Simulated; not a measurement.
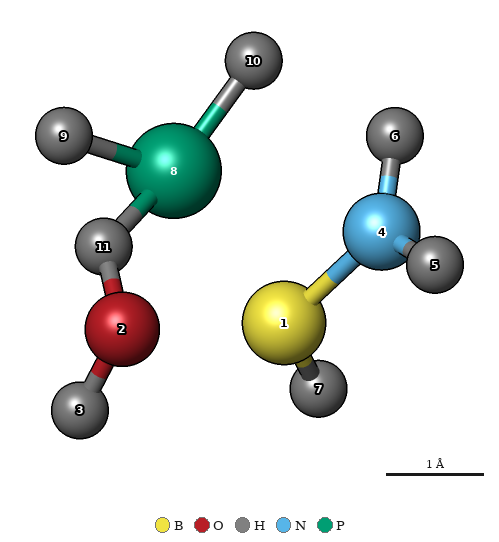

Figure 1. The input geometry (ball-and-stick view, seen at a tilt; atoms are numbered from 1 in the order of the input). Bond lengths as drawn: B–H 1.19 Å, B–N 1.55 Å, H–N 1.06 Å, H–O 1.01 to 1.12 Å and H–P 1.40 to 1.42 Å.

# Geometry relaxation, with input and output: BPNH$_{7}$O (part 1 of 2)

- system: BPNH$_{7}$O
- method: RKS PBE0-D4/6-31G*

The input holds or restrains some coordinates. It belongs to a series of runs on one base structure; here: pulled along the bonds that form and break, towards end B. Figures and captions count atoms from 1; the log counts them from 0 in places.

## Output
```
The last accepted step is kept in [file] (removed where the run ends without a failure and the disk answers)
Engine: dft, aarch64-unknown-linux-gnu
Functional definition: PBE0
  parameter a = 0.25
  parameter kappa = 0.804
  parameter beta = 0.06672455060314922
  exchange = (1 - a)*pbe_x(kappa = kappa, mu = beta*pi^2/3) + a*exact_x
  correlation = pbe_c(beta = beta)
876 factors; integrals over basis functions are off by at most 5.4e-4 eV
mean field evaluation 1: about -13596.1898 eV, gradient 5.6e1 eV
mean field evaluation 2: about -13589.0817 eV, gradient 7.9e1 eV
mean field evaluation 4: about -13602.2342 eV, gradient 2.1e0 eV
mean field evaluation 8: about -13602.2652 eV, gradient 2.4e-1 eV
mean field evaluation 16: about -13602.2653 eV, gradient 1.0e-4 eV
mean field -13602.26527844 eV, -499.8740290363 hartree, gradient 2.3e-5 eV, S^2 0.000000; 0 other end points of the search recorded, 0 dependent functions left out
the calculation of the forces begins
reference -13602.26529988 eV, -499.8740298240 hartree; 21, 21 occupied and 57, 57 virtual orbitals, 876 factors
relax step   1: F+E_penalty+E_count = -13602.43937367 eV  Δ(F+E_penalty+E_count) = +0.000e0 eV  max|allowed force component| = 6.060e0 eV/Å  E_restraint = 34.85465647 eV  max|allowed force component, restraints' pulls added| = 3.512e1 eV/Å  Δτ_max = 0.0000 Å  (28 SCF iters, accepted)
  distance B 0 - P 7 = 2.2100 Å
  distance H 10 - O 1 = 1.1219 Å
  distance B 0 - O 1 = 1.7600 Å
  distance H 10 - P 7 = 1.3958 Å
these checks for a lower state are left out or cut short: starts, cluster_reference, orbital_swaps, neighbouring_geometries, increment
876 factors; integrals over basis functions are off by at most 6.4e-4 eV
mean field -13604.51299004 eV, -499.9566309139 hartree, gradient 1.0e-5 eV, S^2 0.000000; 0 other end points of the search recorded, 0 dependent functions left out
[... from here on the field's lines of each further geometry are left out, up to the last ...]
relax step   2: F+E_penalty+E_count = -13604.68411139 eV  Δ(F+E_penalty+E_count) = -2.245e0 eV  max|allowed force component| = 3.653e0 eV/Å  E_restraint = 17.87235049 eV  max|allowed force component, restraints' pulls added| = 2.130e1 eV/Å  Δτ_max = 0.1989 Å  (34 SCF iters, accepted)
relax step   3: F+E_penalty+E_count = -13605.51461250 eV  Δ(F+E_penalty+E_count) = -8.305e-1 eV  max|allowed force component| = 3.100e0 eV/Å  E_restraint = 7.13973427 eV  max|allowed force component, restraints' pulls added| = 1.327e1 eV/Å  Δτ_max = 0.1947 Å  (28 SCF iters, accepted)
relax step   4: F+E_penalty+E_count = -13606.15062328 eV  Δ(F+E_penalty+E_count) = -6.360e-1 eV  max|allowed force component| = 3.049e0 eV/Å  E_restraint = 1.44267421 eV  max|allowed force component, restraints' pulls added| = 6.575e0 eV/Å  Δτ_max = 0.1948 Å  (29 SCF iters, accepted)
relax step   5: F+E_penalty+E_count = -13606.93619337 eV  Δ(F+E_penalty+E_count) = -7.856e-1 eV  max|allowed force component| = 1.793e0 eV/Å  E_restraint = 0.03433369 eV  max|allowed force component, restraints' pulls added| = 2.177e0 eV/Å  Δτ_max = 0.1993 Å  (27 SCF iters, accepted)
relax step   6: F+E_penalty+E_count = -13607.32798999 eV  Δ(F+E_penalty+E_count) = -3.918e-1 eV  max|allowed force component| = 1.480e0 eV/Å  E_restraint = 0.02152106 eV  max|allowed force component, restraints' pulls added| = 1.301e0 eV/Å  Δτ_max = 0.2000 Å  (27 SCF iters, accepted)
relax step   7: F+E_penalty+E_count = -13607.44432085 eV  Δ(F+E_penalty+E_count) = -1.163e-1 eV  max|allowed force component| = 1.454e0 eV/Å  E_restraint = 0.01284373 eV  max|allowed force component, restraints' pulls added| = 9.641e-1 eV/Å  Δτ_max = 0.1998 Å  (26 SCF iters, accepted)
relax step   8: F+E_penalty+E_count = -13607.50470801 eV  Δ(F+E_penalty+E_count) = -6.039e-2 eV  max|allowed force component| = 9.278e-1 eV/Å  E_restraint = 0.01703178 eV  max|allowed force component, restraints' pulls added| = 1.847e-1 eV/Å  Δτ_max = 0.1998 Å  (27 SCF iters, accepted)
relax step   9: F+E_penalty+E_count = -13607.53865413 eV  Δ(F+E_penalty+E_count) = -3.395e-2 eV  max|allowed force component| = 8.913e-1 eV/Å  E_restraint = 0.01538005 eV  max|allowed force component, restraints' pulls added| = 2.149e-1 eV/Å  Δτ_max = 0.2000 Å  (27 SCF iters, accepted)
relax step  10: F+E_penalty+E_count = -13607.54295515 eV  Δ(F+E_penalty+E_count) = -4.301e-3 eV  max|allowed force component| = 1.415e0 eV/Å  E_restraint = 0.01034478 eV  max|allowed force component, restraints' pulls added| = 9.957e-1 eV/Å  Δτ_max = 0.1951 Å  (27 SCF iters, accepted)
relax step  11: F+E_penalty+E_count = -13607.61492757 eV  Δ(F+E_penalty+E_count) = -7.197e-2 eV  max|allowed force component| = 7.413e-1 eV/Å  E_restraint = 0.01352517 eV  max|allowed force component, restraints' pulls added| = 2.351e-1 eV/Å  Δτ_max = 0.2000 Å  (26 SCF iters, accepted)
relax step  12: F+E_penalty+E_count = -13607.65369409 eV  Δ(F+E_penalty+E_count) = -3.877e-2 eV  max|allowed force component| = 7.182e-1 eV/Å  E_restraint = 0.01361977 eV  max|allowed force component, restraints' pulls added| = 1.509e-1 eV/Å  Δτ_max = 0.1999 Å  (27 SCF iters, accepted)
relax step  13: F+E_penalty+E_count = -13607.67189695 eV  Δ(F+E_penalty+E_count) = -1.820e-2 eV  max|allowed force component| = 8.174e-1 eV/Å  E_restraint = 0.01217807 eV  max|allowed force component, restraints' pulls added| = 3.734e-1 eV/Å  Δτ_max = 0.1986 Å  (27 SCF iters, accepted)
relax step  14: F+E_penalty+E_count = -13607.68446657 eV  Δ(F+E_penalty+E_count) = -1.257e-2 eV  max|allowed force component| = 8.145e-1 eV/Å  E_restraint = 0.01303528 eV  max|allowed force component, restraints' pulls added| = 5.882e-1 eV/Å  Δτ_max = 0.1950 Å  (27 SCF iters, accepted)
relax step  15: F+E_penalty+E_count = -13607.71221622 eV  Δ(F+E_penalty+E_count) = -2.775e-2 eV  max|allowed force component| = 7.024e-1 eV/Å  E_restraint = 0.01280520 eV  max|allowed force component, restraints' pulls added| = 3.604e-1 eV/Å  Δτ_max = 0.0816 Å  (28 SCF iters, accepted)
relax step  16: F+E_penalty+E_count = -13607.73081701 eV  Δ(F+E_penalty+E_count) = -1.860e-2 eV  max|allowed force component| = 6.921e-1 eV/Å  E_restraint = 0.01132060 eV  max|allowed force component, restraints' pulls added| = 1.510e-1 eV/Å  Δτ_max = 0.2000 Å  (27 SCF iters, accepted)
relax step  17: F+E_penalty+E_count = -13607.73898632 eV  Δ(F+E_penalty+E_count) = -8.169e-3 eV  max|allowed force component| = 7.165e-1 eV/Å  E_restraint = 0.01175539 eV  max|allowed force component, restraints' pulls added| = 1.070e-1 eV/Å  Δτ_max = 0.0893 Å  (27 SCF iters, accepted)
relax step  18: F+E_penalty+E_count = -13607.71407930 eV  Δ(F+E_penalty+E_count) = +2.491e-2 eV  max|allowed force component| = 1.380e0 eV/Å  E_restraint = 0.00410172 eV  max|allowed force component, restraints' pulls added| = 1.101e0 eV/Å  Δτ_max = 0.1942 Å  (27 SCF iters, rejected (line search))
relax step  19: F+E_penalty+E_count = -13607.74126731 eV  Δ(F+E_penalty+E_count) = -2.281e-3 eV  max|allowed force component| = 7.894e-1 eV/Å  E_restraint = 0.01016026 eV  max|allowed force component, restraints' pulls added| = 2.735e-1 eV/Å  Δτ_max = 0.0953 Å  (28 SCF iters, accepted)
relax step  20: F+E_penalty+E_count = -13607.74214524 eV  Δ(F+E_penalty+E_count) = -8.779e-4 eV  max|allowed force component| = 8.471e-1 eV/Å  E_restraint = 0.00954376 eV  max|allowed force component, restraints' pulls added| = 2.429e-1 eV/Å  Δτ_max = 0.0632 Å  (28 SCF iters, accepted)
the calculation of the forces begins
reference -13607.58694939 eV, -500.0695968363 hartree; 21, 21 occupied and 57, 57 virtual orbitals, 876 factors
relax step  21: F+E_penalty+E_count = -13607.74647328 eV  Δ(F+E_penalty+E_count) = -4.328e-3 eV  max|allowed force component| = 7.119e-1 eV/Å  E_restraint = 0.01189692 eV  max|allowed force component, restraints' pulls added| = 9.187e-2 eV/Å  Δτ_max = 0.0759 Å  (28 SCF iters, accepted)
  distance B 0 - P 7 = 1.9215 Å
  distance H 10 - O 1 = 0.9848 Å
  distance B 0 - O 1 = 2.6152 Å
  distance H 10 - P 7 = 2.6204 Å
876 factors; integrals over basis functions are off by at most 5.9e-4 eV
mean field evaluation 160: about -13607.5710 eV, gradient 9.0e-2 eV
```

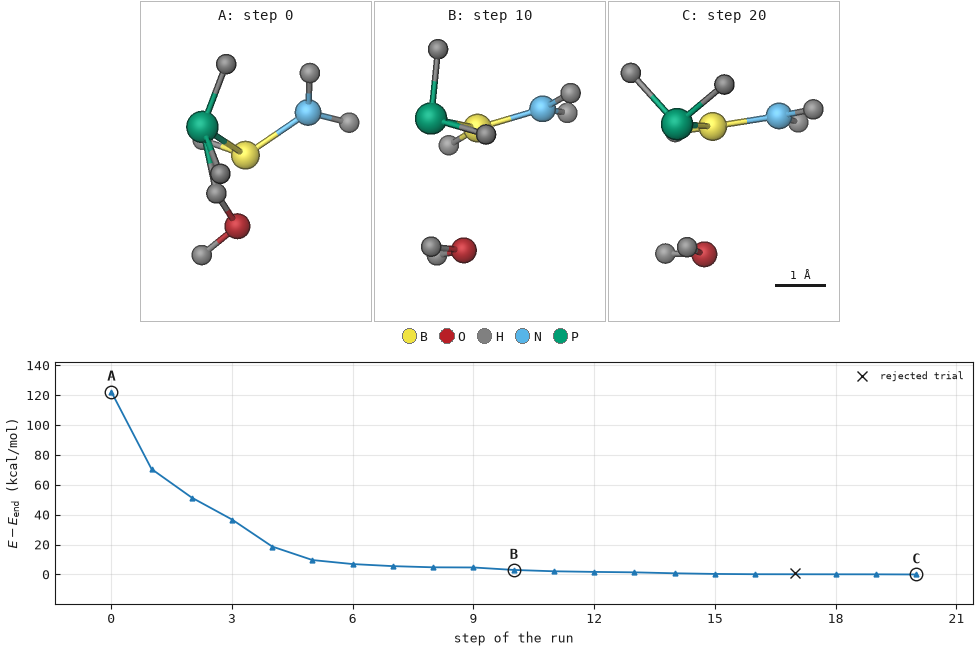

Figure 2. Frames of the restrained relaxation (ball-and-stick view, seen at a tilt) above the curves, on which the letters mark them (the first geometry is step 0 here and step 1 in the log).

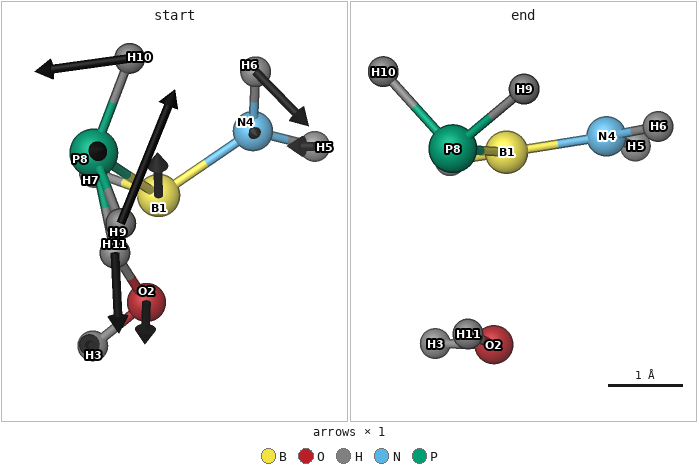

Figure 3. Before (left) and after (right) the restrained relaxation, at one scale (ball-and-stick view, seen at a tilt). The black arrows give the displacements, at true length. H9 moves most after the best rigid fit: 1.96 Å. Largest moves by element: H 1.96 Å, B 0.77 Å, O 0.67 Å, P 0.37 Å, N 0.16 Å. Among the contacts that change: P8–H11 1.396 → 2.620 Å, B1–P8 2.210 → 1.921 Å, B1–N4 1.550 → 1.395 Å, O2–H11 1.122 → 0.985 Å. Bonds break: P8–H11 (1.40 → 2.62 Å). Among the angles that change: N4–B1–P8 96.8° → 122.5°, H7–B1–P8 101.3° → 118.1°, H9–P8–H10 109.4° → 95.6°. After 20 geometry steps the energy has fallen by 122.4 kcal/mol. The largest force component goes from 6.1 to 0.71 eV/Å. The line search rejected the trial step at point 17 (counted from 0) and went back. (Atoms are counted from 1 in the order of the input.)

```
mean field -13607.58692610 eV, -500.0695959806 hartree, gradient 9.4e-6 eV, S^2 0.000000; 1 other end points of the search recorded, 0 dependent functions left out
the calculation of the forces begins
reference -13607.58694939 eV, -500.0695968363 hartree; 21, 21 occupied and 57, 57 virtual orbitals, 876 factors
Total energy: -13607.74649656 eV, -500.0754600868 hartree
Atom 0 at     0.306531     0.664380    -0.198931 Å, force     0.110944    -0.234897    -0.308319 eV/Å
Atom 1 at    -0.304227    -0.474624     2.074576 Å, force     0.008944     0.628479     0.415663 eV/Å
Atom 2 at    -1.231505    -0.525211     1.807671 Å, force    -0.001169     0.000895     0.005953 eV/Å
Atom 3 at     1.456289    -0.017861    -0.596588 Å, force    -0.091872     0.025208     0.005314 eV/Å
Atom 4 at     1.415554    -0.939545    -1.005250 Å, force    -0.003285     0.016088    -0.023482 eV/Å
Atom 5 at     2.393024     0.271248    -0.360558 Å, force     0.014136     0.000516     0.036094 eV/Å
Atom 6 at    -0.765918     0.260014    -0.558850 Å, force     0.017782    -0.023064     0.044147 eV/Å
Atom 7 at     0.371806     2.327012     0.762025 Å, force     0.005607     0.291072     0.103747 eV/Å
Atom 8 at     1.659295     2.801563     0.389206 Å, force    -0.001549    -0.008691    -0.002170 eV/Å
Atom 9 at    -0.344794     3.124426    -0.167860 Å, force    -0.000402     0.016324     0.014974 eV/Å
Atom 10 at    -0.229256     0.426998     2.463559 Å, force    -0.059135    -0.711930    -0.291921 eV/Å
Dipole moment:     0.070803    -0.098378    -0.203197 e Å
```

## Trajectory as extended XYZ (Å, eV, eV/Å), 21 frames, from step=1 to step=21
```
11
Properties=species:S:1:pos:R:3:forces:R:3 step=1 energy=-13602.43937
B     0.0000    0.0000    0.0000    3.8585   4.3932  -0.8629
O     0.0000    0.0000    1.7600   -1.9442  -2.2569   0.6264
H    -0.9095   -0.2814    2.0971    1.4197   0.3974  -0.4934
N     1.3423    0.0000   -0.7750   -0.9733  -1.4853   0.8685
H     1.8089   -0.9179   -1.0268   -0.6110   1.9977  -0.0010
H     1.7937    0.9179   -1.0532   -0.5962  -2.3128   0.8135
H    -1.0305    0.0000   -0.5950   -0.5489  -1.1045   0.7159
P     0.0991    2.0949    0.6969   -2.2858   5.4015  -6.0599
H     0.6595    2.1347    2.0010    1.2679   0.5221  -0.1241
H     0.9104    2.8515   -0.1895    0.5409   0.1140   0.7304
H     0.0529    1.1187    1.6935   -0.1277  -5.6665   3.7868
11
Properties=species:S:1:pos:R:3:forces:R:3 step=2 energy=-13604.68411
B     0.0253    0.1106   -0.1045    3.3621   3.6533  -0.5187
O     0.0004   -0.0404    1.8985   -0.5049  -0.4366  -0.5908
H    -0.9187   -0.2871    2.1038    0.1319   0.1305   0.0824
N     1.3469   -0.0056   -0.7787   -1.0057  -0.7683   0.6083
H     1.8045   -0.9069   -1.0277   -0.5061   1.3491  -0.1745
H     1.7937    0.8987   -1.0482   -0.1066  -1.8402   0.6403
H    -1.0403   -0.0102   -0.5963   -0.5688  -1.1986   0.5959
P     0.0787    2.1650    0.5571   -2.9223   0.2852   0.3305
H     0.6592    2.1408    1.9666    0.3939   0.5752  -1.7803
H     0.9307    2.8690   -0.2018    1.8596   0.9167  -0.6624
H     0.0463    0.9845    1.8402   -0.1331  -2.6664   1.4694
11
Properties=species:S:1:pos:R:3:forces:R:3 step=3 energy=-13605.51461
B     0.0532    0.2248   -0.2153    1.7289   2.5611  -0.1786
O    -0.0001   -0.0797    2.0150    0.1530  -1.9926  -0.4996
H    -0.9277   -0.2882    2.1080   -0.6572  -0.1848   0.2178
N     1.3454   -0.0078   -0.7794   -0.3804  -0.1542   0.0499
H     1.7976   -0.8973   -1.0297   -0.4914   0.8448  -0.2635
H     1.7970    0.8820   -1.0426    0.3748  -1.4317   0.5014
H    -1.0458   -0.0244   -0.5909   -0.1704  -1.1112   0.5602
P     0.0432    2.2108    0.4319   -3.0995  -1.1278   2.9460
H     0.6556    2.1471    1.9339   -0.2039   0.6102  -2.6437
H     0.9602    2.8828   -0.2182    2.6749   1.2849  -1.2823
H     0.0483    0.8682    1.9963    0.0713   0.7012   0.5926
11
Properties=species:S:1:pos:R:3:forces:R:3 step=4 energy=-13606.15062
B     0.0711    0.3537   -0.3121    0.1302   0.7405  -0.0044
O    -0.0045   -0.1649    2.1165    0.0891  -0.5806  -0.2737
H    -0.9515   -0.3036    2.1132   -0.5559  -0.2623   0.1109
N     1.3425   -0.0015   -0.7831   -0.1684   0.3253  -0.1936
H     1.7816   -0.8865   -1.0361   -0.5214   0.4545  -0.2418
H     1.8189    0.8614   -1.0342    0.8696  -0.8570   0.3178
H    -1.0420   -0.0473   -0.5754    0.4759  -0.6755   0.5124
P    -0.0179    2.2508    0.3254   -1.6414  -0.3200   3.0494
H     0.6415    2.1624    1.8613   -0.6722   0.4444  -2.8081
H     1.0155    2.9014   -0.2411    1.8127   0.6412  -0.7567
H     0.0714    0.7925    2.1744    0.1817   0.0894   0.2878
11
Properties=species:S:1:pos:R:3:forces:R:3 step=5 energy=-13606.93619
B     0.0732    0.4677   -0.3544   -0.1857  -0.9354  -0.0391
O    -0.0117   -0.2491    2.1479   -0.7266   1.4169   0.2633
H    -0.9925   -0.3139    2.1146    0.7495  -0.0395   0.0716
N     1.3293    0.0264   -0.7989   -0.2970   1.0765  -0.1234
H     1.7247   -0.8696   -1.0602   -0.5138   0.1767  -0.1688
H     1.9035    0.8407   -0.9900    0.7368  -0.6779   0.2483
H    -1.0057   -0.0823   -0.5231    0.6488  -0.2121   0.3172
P    -0.0850    2.2954    0.2970   -0.0154   0.7562   1.5165
H     0.5877    2.1932    1.6720   -0.6388   0.1165  -1.6253
H     1.0715    2.8846   -0.2417    0.4175   0.1155  -0.2745
H     0.1318    0.7254    2.3460   -0.1752  -1.7935  -0.1857
```

Time and hardware: the PBE0-D4/6-31G* relaxation behind this (11 atoms in its input) took 84 s of wall time on one thread of Arm Neoverse V1, with a peak memory of 0.15 GiB. The command was `dft run input.yaml --threads 1 --pin off --max-ram 2048MiB --backend cpu --events-out ev --progress --plain --runs-dir out`. The host was shared, so the time is rough. The program was a development build.
